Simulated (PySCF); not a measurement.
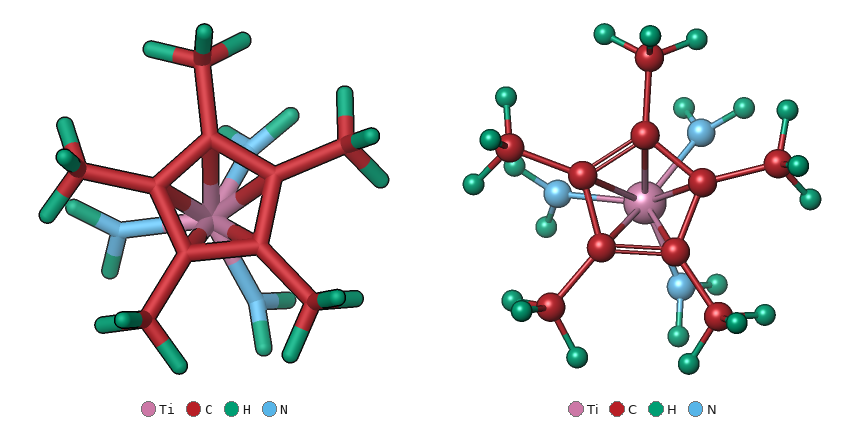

The picture comes from a calculation with PySCF.

The same structure drawn twice, from different directions.

Charge 0, singlet.

Description:

The molecule is C10H21N3Ti. Its SMILES string is `C[c]12->[Ti+]345([NH2])([NH2])([NH2])<-[c]1(C)[c]->3(C)[c-]->4(C)[c]->52C`.

Run time: a run of the PBE0-D3(BJ)/def2-SVP geometry optimisation behind this needed 19 min of wall time on 2 threads of AMD EPYC 9R45. Shared host.
